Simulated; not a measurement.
Molecular dynamics of C2H15NO6 (part 1 of 2)

C2H15NO6 (disordered cell, 24 atoms in the cell), computed with DFT PBE-D3(BJ), scalar-relativistic, plane waves, PAW, no spin polarisation.

It belongs to a series of runs on one base structure; here: dynamics from the start. Figures and captions count atoms from 1; the log counts them from 0 in places.

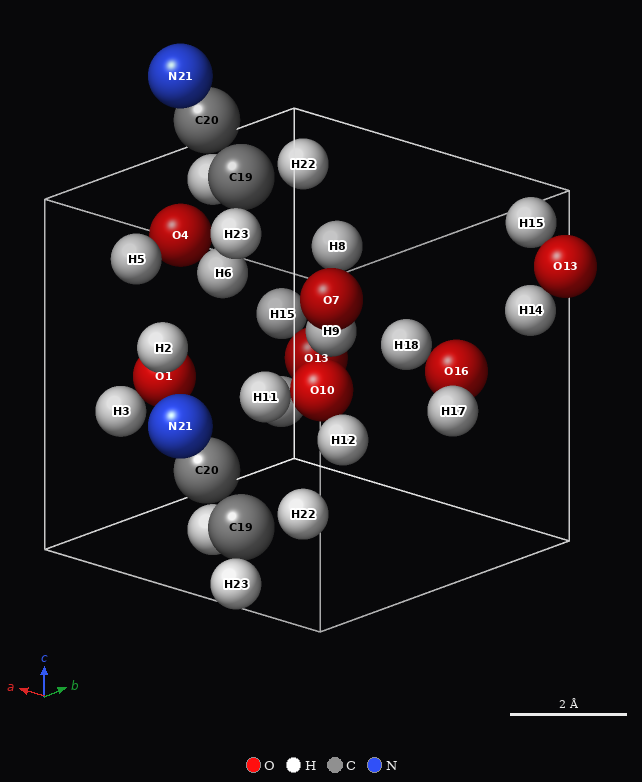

Figure 1. The starting structure (spheres-only view of the cell of the calculation, seen at an oblique angle; atoms are numbered from 1 in the order of the input).

### Results in brief

| quantity | value |
| --- | --- |
| outcome | finished |
| mean temperature over the second half | 700 K |
| trajectory | 300 steps, 225 fs |
| ensemble | nvt_langevin |
| temperature in the input | 700.0 K |
| time step | 0.75 fs |
| electrons treated | 64 |
| potential energy (free energy of the electrons) (last step) | −4530.2117 eV |
| Fermi energy (last step) | −0.184 eV |
| largest force (length of the vector) (last step) | 6.239 eV/Å |
| hardware | 1 thread of Arm Neoverse V2, 24 GiB of memory available, shared host |
| wall time | 5.8 min |
| peak memory | 0.35 GiB |

### Notes

The input asks for low accuracy. The k-point mesh is coarse for a cell of this size, so the results may not be converged. So short a trajectory is not equilibrated. The logged temperature at the start can lie below the typed one, since it is counted over all degrees of freedom.

### Input
```yaml
accuracy: low
crystal:
  lattice:
    - [6.439277, 0.0, 0.0]
    - [0.0, 6.439277, 0.0]
    - [0.0, 0.0, 6.439277]
  atoms:
    - { symbol: O, position: [-0.09787358, 0.37152235, 0.42053041] }
    - { symbol: H, position: [0.00725433, 0.48016251, 0.44954515] }
    - { symbol: H, position: [-0.03273016, 0.26833174, 0.33242513] }
    - { symbol: O, position: [0.66623861, 0.17647125, 0.92994425] }
    - { symbol: H, position: [0.78656491, 0.13071748, 0.84560606] }
    - { symbol: H, position: [0.57212841, 0.24071303, 0.82812155] }
    - { symbol: O, position: [0.31677683, 0.39590934, 0.77157341] }
    - { symbol: H, position: [0.30203424, 0.40204426, 0.92578189] }
    - { symbol: H, position: [0.21666303, 0.28357915, 0.73388638] }
    - { symbol: O, position: [0.56541474, 0.63096003, 0.39411329] }
    - { symbol: H, position: [0.6714014, 0.52130392, 0.37727703] }
    - { symbol: H, position: [0.51755506, 0.66292417, 0.25376966] }
    - { symbol: O, position: [0.06331407, 1.05467054, 0.75447686] }
    - { symbol: H, position: [0.0865487, 0.93996514, 0.6530435] }
    - { symbol: H, position: [0.1402347, 1.00161779, 0.87547215] }
    - { symbol: O, position: [0.14831723, 0.71107632, 0.5248558] }
    - { symbol: H, position: [0.19991706, 0.75333374, 0.38765142] }
    - { symbol: H, position: [0.26791666, 0.64237397, 0.59043108] }
    - { symbol: C, position: [0.85973465, 0.6332756, 0.93141669] }
    - { symbol: C, position: [1.04601507, 0.70111325, 1.03254288] }
    - { symbol: "N", position: [1.19908865, 0.76337386, 1.10641954] }
    - { symbol: H, position: [0.73178276, 0.73981533, 0.97155043] }
    - { symbol: H, position: [0.8843485, 0.63864666, 0.7627011] }
    - { symbol: H, position: [0.81813378, 0.47309838, 0.97646272] }
basis:
  ecutwfc: 420.0
kpoints:
  mp_grid: { grid: [1, 1, 1] }
hamiltonian:
  xc: pbe
  dispersion: d3bj
scf:
  occupations: { method: fermi_dirac, width: 0.05 }
  lower_state_search: "off"
md:
  timestep: 0.75
  n_steps: 300
  ensemble: nvt_langevin
  temperature: 700.0
  initial_velocities: maxwell_boltzmann
  seed: 535030
  friction: 0.02
```

Run as:
```bash
dft run input.yaml --threads 1 --pin off --max-ram 3072MiB --backend cpu --events-out ev --progress --plain --runs-dir out
```

### Output
```
Warning: md: disabling space-group detection — thermal motion breaks the input geometry's symmetry, so no spatial operation reduces the k-mesh or symmetrises the density; time reversal is kept, so that k and −k are solved as one point where they differ and the mesh holds both, and exact exchange and, on two spinor components, a DFT+U term hold to it where the run has them: on two components no moment then forms, and a state that bears one, which a typed moment (crystal.atoms[].spin; refused beside efield: under a hybrid functional) reaches, can lie lower, under hf by electronvolts; crystal.symmetry.detect: false (a key that needs symmetry detection or time reversal refuses this as the deck is read) with time_reversal: false beside it drops time reversal too
Engine: dft, aarch64-unknown-linux-gnu
Pseudopotentials: kind: paw
Pseudopotential: O, paw, valence charge 6, recommended cutoff 420 eV (normal), O.paw
Pseudopotential: H, paw, valence charge 1, recommended cutoff 420 eV (normal), H.paw
Pseudopotential: C, paw, valence charge 4, recommended cutoff 420 eV (normal), C.paw
Pseudopotential: N, paw, valence charge 5, recommended cutoff 420 eV (normal), N.paw
Functional definition: PBE
  parameter kappa = 0.804
  parameter beta = 0.06672455060314922
  exchange = pbe_x(kappa = kappa, mu = beta*pi^2/3)
  correlation = pbe_c(beta = beta)
Crystal: 24 atoms, lattice volume = 267.000 Å³
Basis set: ecut = 420 eV, 5185 PW (Γ), exchange–correlation on 90×90×90 points (8 copies of the dense FFT grid, shifted against one another)
Bands: 56, of which v1, the nominal top of the filled ones, is band 32 counted from 1 (31 counted from 0)
Symmetry: 1 space group operations
k-points: 1
Non-local potential: O, projectors of the file, l = 0: 2, l = 1: 2, l = 2: 1
Non-local potential: H, projectors of the file, l = 0: 2, l = 1: 1
Non-local potential: C, projectors of the file, l = 0: 2, l = 1: 2, l = 2: 1
Non-local potential: N, projectors of the file, l = 0: 2, l = 1: 2, l = 2: 1
PAW form: soft (Blöchl's): semilocal exchange-correlation on the pseudo side does not see the compensation charge
PAW one-centre angular grid: O, 110 points (default); XC on 64 Gauss nodes
PAW one-centre angular grid: H, 110 points (default); XC on 64 Gauss nodes
PAW one-centre angular grid: C, 110 points (default); XC on 64 Gauss nodes
PAW one-centre angular grid: N, 110 points (default); XC on 64 Gauss nodes
Initial density: superposition of atomic densities (neutral atoms: chi_scale 0, normalization atom), corrected by the library's trained network
Initial wavefunctions: pseudopotential atomic-orbital guess
Functional: x = pbe(κ = 0.804, μ = 0.2195149727645171), c = pbe(β = 0.06672455060314922)
SCF iter   1: F=—  HF=-4531.422191 eV  |F-HF|=—  |Δ(HF+E_count)|=         —  Δρ=3.55e-3  dr2=3.06e-2  ethr=1.77e-3  ⟨swp⟩=6.0  Hψ=259  notcnv=0  defer=4
preconditioner: auto → Resta (q_TF=auto, 2.150 Å⁻¹)  ε∞=2.2  [insulator: Δε(μ)=4.563 eV  Ē_g=16.788 eV  σ=0.050 eV  W_gap=1.00  n_scr=32 (ndim 8)  ℏωp=18.2 eV  f_vac=0.298  D(μ)=0.00/eV (n_scr^D=0)  ε∞_Penn≈2.2]
SCF iter   2: F=—  HF=-4531.415925 eV  |F-HF|=—  |Δ(HF+E_count)|=   6.27e-3  Δρ=1.91e-3  dr2=7.59e-3  ethr=4.78e-5  ⟨swp⟩=2.0  Hψ=96  notcnv=0  defer=19
SCF iter   3: F=—  HF=-4531.413734 eV  |F-HF|=—  |Δ(HF+E_count)|=   2.19e-3  Δρ=9.11e-4  dr2=2.33e-3  ethr=1.19e-5  ⟨swp⟩=2.0  Hψ=56  notcnv=0  defer=19
SCF iter   4: F=—  HF=-4531.413103 eV  |F-HF|=—  |Δ(HF+E_count)|=   6.30e-4  Δρ=2.48e-4  dr2=1.74e-4  ethr=3.64e-6  ⟨swp⟩=2.0  Hψ=67  notcnv=0  defer=19
SCF iter   5: F=—  HF=-4531.413099 eV  |F-HF|=—  |Δ(HF+E_count)|=   4.50e-6  Δρ=1.10e-4  dr2=3.34e-5  ethr=2.73e-7  ⟨swp⟩=2.0  Hψ=64  notcnv=0  defer=19
SCF iter   6: F=—  HF=-4531.413047 eV  |F-HF|=—  |Δ(HF+E_count)|=   5.20e-5  Δρ=3.38e-5  dr2=3.02e-6  ethr=5.22e-8  ⟨swp⟩=2.0  Hψ=64  notcnv=0  defer=19
SCF iter   7: F=—  HF=-4531.413036 eV  |F-HF|=—  |Δ(HF+E_count)|=   1.02e-5  Δρ=1.38e-5  dr2=4.12e-7  ethr=4.73e-9  ⟨swp⟩=2.0  Hψ=69  notcnv=0  defer=19
SCF iter   8: F=—  HF=-4531.413036 eV  |F-HF|=—  |Δ(HF+E_count)|=   2.33e-7  Δρ=4.30e-6  dr2=4.66e-8  ethr=6.44e-10  ⟨swp⟩=2.0  Hψ=69  notcnv=0  defer=19
SCF iter   9: F=-4531.413036 eV  HF=-4531.413036 eV  |F-HF|=2.58e-9  |Δ(HF+E_count)|=   2.37e-8  Δρ=9.72e-7  dr2=2.74e-9  ethr=3.75e-11  ⟨swp⟩=5.0  Hψ=151  notcnv=0
SCF 1 converged in 9 iterations: F = -4531.413036 eV  dr2 = 2.74e-9
  greatest PAW one-centre occupation: 0.866 electrons in one spin orbital (limit 2), on the O atom at site 6 (counted from 0), in its partial waves of l = 0
md step     0: t =     0.00 fs  T =   670.8 K  F+E_penalty+E_count = -4531.41303613 eV  E_kin = 2.081086 eV  (9 SCF iters)
Initial density: handed on by an earlier stage of this run
Initial wavefunctions: those handed on with the density
iter 1 solved again at ethr=1.14e-4 eV; its pass at ethr=3.10e-3 eV (dr2=7.30e-2 eV) is discarded
SCF iter   1: F=—  HF=-4531.356709 eV  |F-HF|=—  |Δ(HF+E_count)|=         —  Δρ=6.80e-3  dr2=6.95e-2  ethr=1.14e-4  ⟨swp⟩=5.0  Hψ=283  notcnv=0
preconditioner: auto → Resta (q_TF=auto, 2.150 Å⁻¹)  ε∞=2.2  [insulator: Δε(μ)=4.583 eV  Ē_g=16.871 eV  σ=0.050 eV  W_gap=1.00  n_scr=32 (ndim 8)  ℏωp=18.2 eV  f_vac=0.301  D(μ)=0.00/eV (n_scr^D=0)  ε∞_Penn≈2.2]
SCF iter   2: F=—  HF=-4531.341784 eV  |F-HF|=—  |Δ(HF+E_count)|=   1.49e-2  Δρ=2.75e-3  dr2=8.02e-3  ethr=1.09e-4  ⟨swp⟩=2.0  Hψ=111  notcnv=0
SCF iter   3: F=—  HF=-4531.341175 eV  |F-HF|=—  |Δ(HF+E_count)|=   6.08e-4  Δρ=1.23e-3  dr2=1.60e-3  ethr=1.25e-5  ⟨swp⟩=2.0  Hψ=77  notcnv=0
SCF iter   4: F=—  HF=-4531.341309 eV  |F-HF|=—  |Δ(HF+E_count)|=   1.33e-4  Δρ=1.97e-4  dr2=8.42e-5  ethr=2.50e-6  ⟨swp⟩=2.0  Hψ=88  notcnv=0
SCF iter   5: F=—  HF=-4531.341261 eV  |F-HF|=—  |Δ(HF+E_count)|=   4.74e-5  Δρ=7.72e-5  dr2=1.60e-5  ethr=1.32e-7  ⟨swp⟩=2.0  Hψ=83  notcnv=0
SCF iter   6: F=—  HF=-4531.341259 eV  |F-HF|=—  |Δ(HF+E_count)|=   2.42e-6  Δρ=3.68e-5  dr2=3.85e-6  ethr=2.50e-8  ⟨swp⟩=2.0  Hψ=83  notcnv=0
SCF iter   7: F=—  HF=-4531.341259 eV  |F-HF|=—  |Δ(HF+E_count)|=   2.66e-7  Δρ=1.57e-5  dr2=7.24e-7  ethr=6.01e-9  ⟨swp⟩=2.0  Hψ=82  notcnv=0
SCF iter   8: F=—  HF=-4531.341259 eV  |F-HF|=—  |Δ(HF+E_count)|=   7.64e-8  Δρ=6.23e-6  dr2=1.05e-7  ethr=1.13e-9  ⟨swp⟩=2.0  Hψ=75  notcnv=0
SCF iter   9: F=-4531.341259 eV  HF=-4531.341259 eV  |F-HF|=3.01e-9  |Δ(HF+E_count)|=   1.68e-8  Δρ=1.51e-6  dr2=6.68e-9  ethr=3.75e-11  ⟨swp⟩=5.0  Hψ=151  notcnv=0
SCF 2 converged in 9 iterations: F = -4531.341259 eV  dr2 = 6.68e-9
  greatest PAW one-centre occupation: 0.868 electrons in one spin orbital (limit 2), on the O atom at site 9 (counted from 0), in its partial waves of l = 0
md step     1: t =     0.75 fs  T =   645.4 K  F+E_penalty+E_count = -4531.34125853 eV  E_kin = 2.002340 eV  (9 SCF iters, 3 dispersion substeps)
[... from here on the SCF iterations and repeated set-up lines of each step are left out, up to the last step ...]
md step     2: t =     1.50 fs  T =   576.9 K  F+E_penalty+E_count = -4531.04673702 eV  E_kin = 1.789588 eV  (9 SCF iters, 3 dispersion substeps)
md step     3: t =     2.25 fs  T =   451.8 K  F+E_penalty+E_count = -4530.74325592 eV  E_kin = 1.401526 eV  (9 SCF iters, 3 dispersion substeps)
md step     4: t =     3.00 fs  T =   399.0 K  F+E_penalty+E_count = -4530.64888204 eV  E_kin = 1.237903 eV  (8 SCF iters, 3 dispersion substeps)
md step     5: t =     3.75 fs  T =   451.0 K  F+E_penalty+E_count = -4530.73558387 eV  E_kin = 1.399186 eV  (7 SCF iters, 3 dispersion substeps)
md step     6: t =     4.50 fs  T =   492.8 K  F+E_penalty+E_count = -4530.77232847 eV  E_kin = 1.528743 eV  (7 SCF iters, 3 dispersion substeps)
md step     7: t =     5.25 fs  T =   458.7 K  F+E_penalty+E_count = -4530.66264340 eV  E_kin = 1.423056 eV  (7 SCF iters, 3 dispersion substeps)
md step     8: t =     6.00 fs  T =   398.6 K  F+E_penalty+E_count = -4530.47299612 eV  E_kin = 1.236450 eV  (8 SCF iters, 3 dispersion substeps)
md step     9: t =     6.75 fs  T =   393.9 K  F+E_penalty+E_count = -4530.33488462 eV  E_kin = 1.222114 eV  (8 SCF iters, 3 dispersion substeps)
md step    10: t =     7.50 fs  T =   400.0 K  F+E_penalty+E_count = -4530.33085034 eV  E_kin = 1.240782 eV  (8 SCF iters, 3 dispersion substeps)
md step    11: t =     8.25 fs  T =   432.8 K  F+E_penalty+E_count = -4530.46667430 eV  E_kin = 1.342662 eV  (7 SCF iters, 3 dispersion substeps)
md step    12: t =     9.00 fs  T =   511.9 K  F+E_penalty+E_count = -4530.65775170 eV  E_kin = 1.588170 eV  (7 SCF iters, 3 dispersion substeps)
md step    13: t =     9.75 fs  T =   536.8 K  F+E_penalty+E_count = -4530.78361852 eV  E_kin = 1.665373 eV  (7 SCF iters, 3 dispersion substeps)
md step    14: t =    10.50 fs  T =   554.0 K  F+E_penalty+E_count = -4530.80473118 eV  E_kin = 1.718730 eV  (8 SCF iters, 3 dispersion substeps)
md step    15: t =    11.25 fs  T =   529.2 K  F+E_penalty+E_count = -4530.77247016 eV  E_kin = 1.641617 eV  (7 SCF iters, 3 dispersion substeps)
md step    16: t =    12.00 fs  T =   523.4 K  F+E_penalty+E_count = -4530.74977570 eV  E_kin = 1.623648 eV  (7 SCF iters, 3 dispersion substeps)
md step    17: t =    12.75 fs  T =   544.7 K  F+E_penalty+E_count = -4530.69242842 eV  E_kin = 1.689876 eV  (8 SCF iters, 3 dispersion substeps)
md step    18: t =    13.50 fs  T =   555.6 K  F+E_penalty+E_count = -4530.59890488 eV  E_kin = 1.723672 eV  (8 SCF iters, 3 dispersion substeps)
md step    19: t =    14.25 fs  T =   538.5 K  F+E_penalty+E_count = -4530.52544613 eV  E_kin = 1.670472 eV  (7 SCF iters, 3 dispersion substeps)
md step    20: t =    15.00 fs  T =   554.7 K  F+E_penalty+E_count = -4530.46067441 eV  E_kin = 1.720727 eV  (9 SCF iters, 3 dispersion substeps)
md step    21: t =    15.75 fs  T =   592.7 K  F+E_penalty+E_count = -4530.39490440 eV  E_kin = 1.838795 eV  (7 SCF iters, 3 dispersion substeps)
md step    22: t =    16.50 fs  T =   558.8 K  F+E_penalty+E_count = -4530.31835995 eV  E_kin = 1.733455 eV  (7 SCF iters, 3 dispersion substeps)
md step    23: t =    17.25 fs  T =   567.6 K  F+E_penalty+E_count = -4530.25048106 eV  E_kin = 1.760938 eV  (7 SCF iters, 3 dispersion substeps)
md step    24: t =    18.00 fs  T =   565.0 K  F+E_penalty+E_count = -4530.23457163 eV  E_kin = 1.752886 eV  (7 SCF iters, 3 dispersion substeps)
md step    25: t =    18.75 fs  T =   575.4 K  F+E_penalty+E_count = -4530.28648005 eV  E_kin = 1.784887 eV  (7 SCF iters, 3 dispersion substeps)
md step    26: t =    19.50 fs  T =   629.1 K  F+E_penalty+E_count = -4530.39992728 eV  E_kin = 1.951566 eV  (7 SCF iters, 3 dispersion substeps)
md step    27: t =    20.25 fs  T =   649.4 K  F+E_penalty+E_count = -4530.51197605 eV  E_kin = 2.014579 eV  (7 SCF iters, 3 dispersion substeps)
md step    28: t =    21.00 fs  T =   634.5 K  F+E_penalty+E_count = -4530.57190199 eV  E_kin = 1.968284 eV  (7 SCF iters, 3 dispersion substeps)
md step    29: t =    21.75 fs  T =   639.2 K  F+E_penalty+E_count = -4530.57055308 eV  E_kin = 1.982827 eV  (7 SCF iters, 3 dispersion substeps)
md step    30: t =    22.50 fs  T =   596.4 K  F+E_penalty+E_count = -4530.47246533 eV  E_kin = 1.850067 eV  (9 SCF iters, 3 dispersion substeps)
md step    31: t =    23.25 fs  T =   544.6 K  F+E_penalty+E_count = -4530.29426597 eV  E_kin = 1.689635 eV  (7 SCF iters, 3 dispersion substeps)
md step    32: t =    24.00 fs  T =   500.3 K  F+E_penalty+E_count = -4530.10650390 eV  E_kin = 1.552116 eV  (7 SCF iters, 3 dispersion substeps)
md step    33: t =    24.75 fs  T =   461.0 K  F+E_penalty+E_count = -4529.97858305 eV  E_kin = 1.430133 eV  (7 SCF iters, 3 dispersion substeps)
md step    34: t =    25.50 fs  T =   479.2 K  F+E_penalty+E_count = -4529.94646967 eV  E_kin = 1.486552 eV  (7 SCF iters, 3 dispersion substeps)
md step    35: t =    26.25 fs  T =   538.2 K  F+E_penalty+E_count = -4529.99570842 eV  E_kin = 1.669667 eV  (7 SCF iters, 3 dispersion substeps)
md step    36: t =    27.00 fs  T =   561.4 K  F+E_penalty+E_count = -4530.07931427 eV  E_kin = 1.741698 eV  (8 SCF iters, 3 dispersion substeps)
md step    37: t =    27.75 fs  T =   654.4 K  F+E_penalty+E_count = -4530.18519156 eV  E_kin = 2.030064 eV  (7 SCF iters, 3 dispersion substeps)
md step    38: t =    28.50 fs  T =   647.7 K  F+E_penalty+E_count = -4530.28044935 eV  E_kin = 2.009388 eV  (7 SCF iters, 3 dispersion substeps)
md step    39: t =    29.25 fs  T =   657.5 K  F+E_penalty+E_count = -4530.34202719 eV  E_kin = 2.039683 eV  (7 SCF iters, 3 dispersion substeps)
md step    40: t =    30.00 fs  T =   669.2 K  F+E_penalty+E_count = -4530.38362987 eV  E_kin = 2.076055 eV  (9 SCF iters, 3 dispersion substeps)
md step    41: t =    30.75 fs  T =   681.4 K  F+E_penalty+E_count = -4530.43144430 eV  E_kin = 2.113840 eV  (7 SCF iters, 3 dispersion substeps)
md step    42: t =    31.50 fs  T =   688.9 K  F+E_penalty+E_count = -4530.47893491 eV  E_kin = 2.137095 eV  (7 SCF iters, 3 dispersion substeps)
md step    43: t =    32.25 fs  T =   669.2 K  F+E_penalty+E_count = -4530.50413782 eV  E_kin = 2.076002 eV  (7 SCF iters, 3 dispersion substeps)
md step    44: t =    33.00 fs  T =   718.3 K  F+E_penalty+E_count = -4530.52503319 eV  E_kin = 2.228192 eV  (7 SCF iters, 3 dispersion substeps)
md step    45: t =    33.75 fs  T =   733.4 K  F+E_penalty+E_count = -4530.52711581 eV  E_kin = 2.275151 eV  (7 SCF iters, 3 dispersion substeps)
md step    46: t =    34.50 fs  T =   670.3 K  F+E_penalty+E_count = -4530.49299848 eV  E_kin = 2.079443 eV  (7 SCF iters, 3 dispersion substeps)
md step    47: t =    35.25 fs  T =   656.2 K  F+E_penalty+E_count = -4530.42437025 eV  E_kin = 2.035720 eV  (7 SCF iters, 3 dispersion substeps)
md step    48: t =    36.00 fs  T =   640.9 K  F+E_penalty+E_count = -4530.30737817 eV  E_kin = 1.988156 eV  (7 SCF iters, 3 dispersion substeps)
md step    49: t =    36.75 fs  T =   574.9 K  F+E_penalty+E_count = -4530.17270205 eV  E_kin = 1.783375 eV  (7 SCF iters, 3 dispersion substeps)
md step    50: t =    37.50 fs  T =   564.4 K  F+E_penalty+E_count = -4530.05816116 eV  E_kin = 1.751028 eV  (9 SCF iters, 3 dispersion substeps)
md step    51: t =    38.25 fs  T =   524.6 K  F+E_penalty+E_count = -4529.95453515 eV  E_kin = 1.627358 eV  (7 SCF iters, 3 dispersion substeps)
md step    52: t =    39.00 fs  T =   451.4 K  F+E_penalty+E_count = -4529.86479290 eV  E_kin = 1.400375 eV  (7 SCF iters, 3 dispersion substeps)
md step    53: t =    39.75 fs  T =   415.2 K  F+E_penalty+E_count = -4529.81407614 eV  E_kin = 1.288121 eV  (7 SCF iters, 3 dispersion substeps)
md step    54: t =    40.50 fs  T =   424.5 K  F+E_penalty+E_count = -4529.83300856 eV  E_kin = 1.317021 eV  (8 SCF iters, 3 dispersion substeps)
md step    55: t =    41.25 fs  T =   489.1 K  F+E_penalty+E_count = -4529.94634989 eV  E_kin = 1.517198 eV  (7 SCF iters, 3 dispersion substeps)
md step    56: t =    42.00 fs  T =   559.7 K  F+E_penalty+E_count = -4530.10705109 eV  E_kin = 1.736419 eV  (7 SCF iters, 3 dispersion substeps)
md step    57: t =    42.75 fs  T =   676.6 K  F+E_penalty+E_count = -4530.24224498 eV  E_kin = 2.099112 eV  (8 SCF iters, 3 dispersion substeps)
md step    58: t =    43.50 fs  T =   682.1 K  F+E_penalty+E_count = -4530.30090284 eV  E_kin = 2.116114 eV  (7 SCF iters, 3 dispersion substeps)
md step    59: t =    44.25 fs  T =   675.4 K  F+E_penalty+E_count = -4530.27884967 eV  E_kin = 2.095235 eV  (7 SCF iters, 3 dispersion substeps)
md step    60: t =    45.00 fs  T =   653.4 K  F+E_penalty+E_count = -4530.22746750 eV  E_kin = 2.027080 eV  (9 SCF iters, 3 dispersion substeps)
md step    61: t =    45.75 fs  T =   648.2 K  F+E_penalty+E_count = -4530.18321148 eV  E_kin = 2.010718 eV  (7 SCF iters, 3 dispersion substeps)
md step    62: t =    46.50 fs  T =   614.5 K  F+E_penalty+E_count = -4530.13173914 eV  E_kin = 1.906472 eV  (7 SCF iters, 3 dispersion substeps)
md step    63: t =    47.25 fs  T =   628.9 K  F+E_penalty+E_count = -4530.06441680 eV  E_kin = 1.951119 eV  (7 SCF iters, 3 dispersion substeps)
md step    64: t =    48.00 fs  T =   586.2 K  F+E_penalty+E_count = -4529.98690279 eV  E_kin = 1.818640 eV  (7 SCF iters, 3 dispersion substeps)
md step    65: t =    48.75 fs  T =   530.9 K  F+E_penalty+E_count = -4529.93791372 eV  E_kin = 1.646950 eV  (7 SCF iters, 3 dispersion substeps)
md step    66: t =    49.50 fs  T =   588.7 K  F+E_penalty+E_count = -4529.92971436 eV  E_kin = 1.826432 eV  (7 SCF iters, 3 dispersion substeps)
md step    67: t =    50.25 fs  T =   582.1 K  F+E_penalty+E_count = -4529.93432879 eV  E_kin = 1.805792 eV  (8 SCF iters, 3 dispersion substeps)
md step    68: t =    51.00 fs  T =   565.2 K  F+E_penalty+E_count = -4529.94202121 eV  E_kin = 1.753442 eV  (8 SCF iters, 3 dispersion substeps)
automatic
[...]
SCF iter   3: F=—  HF=-4530.211458 eV  |F-HF|=—  |Δ(HF+E_count)|=   2.21e-5  Δρ=1.04e-3  dr2=1.23e-3  ethr=9.43e-6  ⟨swp⟩=2.0  Hψ=75  notcnv=0
SCF iter   4: F=—  HF=-4530.211599 eV  |F-HF|=—  |Δ(HF+E_count)|=   1.41e-4  Δρ=2.39e-4  dr2=1.60e-4  ethr=1.92e-6  ⟨swp⟩=2.0  Hψ=84  notcnv=0
SCF iter   5: F=—  HF=-4530.211599 eV  |F-HF|=—  |Δ(HF+E_count)|=   4.11e-8  Δρ=1.25e-4  dr2=5.03e-5  ethr=2.50e-7  ⟨swp⟩=2.0  Hψ=75  notcnv=0
SCF iter   6: F=—  HF=-4530.211682 eV  |F-HF|=—  |Δ(HF+E_count)|=   8.34e-5  Δρ=4.18e-5  dr2=5.67e-6  ethr=7.86e-8  ⟨swp⟩=2.0  Hψ=75  notcnv=0
SCF iter   7: F=—  HF=-4530.211681 eV  |F-HF|=—  |Δ(HF+E_count)|=   5.83e-7  Δρ=1.49e-5  dr2=6.89e-7  ethr=8.86e-9  ⟨swp⟩=2.0  Hψ=83  notcnv=0
SCF iter   8: F=—  HF=-4530.211681 eV  |F-HF|=—  |Δ(HF+E_count)|=   4.05e-8  Δρ=4.68e-6  dr2=6.02e-8  ethr=1.08e-9  ⟨swp⟩=2.0  Hψ=83  notcnv=0
SCF iter   9: F=-4530.211681 eV  HF=-4530.211681 eV  |F-HF|=7.16e-9  |Δ(HF+E_count)|=   2.08e-8  Δρ=1.40e-6  dr2=4.77e-9  ethr=3.75e-11  ⟨swp⟩=5.0  Hψ=152  notcnv=0
SCF 301 converged in 9 iterations: F = -4530.211681 eV  dr2 = 4.77e-9
md step   300: t =   225.00 fs  T =   650.6 K  F+E_penalty+E_count = -4530.21168134 eV  E_kin = 2.018273 eV  (9 SCF iters, 3 dispersion substeps)
```
